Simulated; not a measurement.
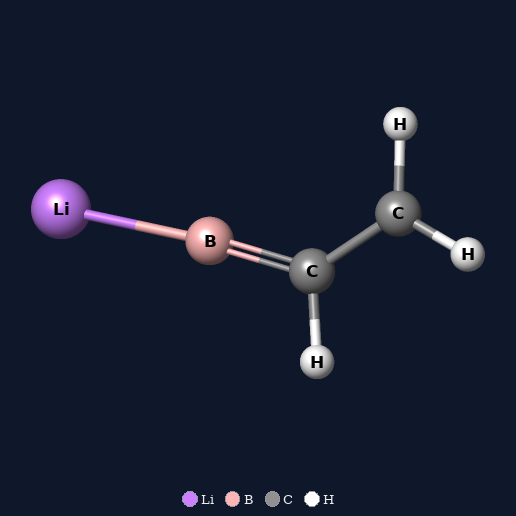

State: neutral, doublet. The computed structure is the end point of a PBE0-D4/def2-TZVP optimisation. No frequency run is at hand to confirm it as a minimum. Level of theory: UKS PBE0-D4/def2-TZVPP.

Computed properties:

The species is C₂H₃BLi (`[Li]/[B]=C/[CH2]`).
- HOMO energy (Kohn–Sham orbital): −3.60 eV
- ⟨S²⟩ of the determinant: 0.776
- dispersion correction: −9.1 kJ/mol

The PBE0-D4/def2-TZVPP run behind this (7 atoms in its input) took 4.7 s of wall time on 2 threads of Intel Xeon Platinum 8223CL. The host was shared with other jobs. The program was a development build.
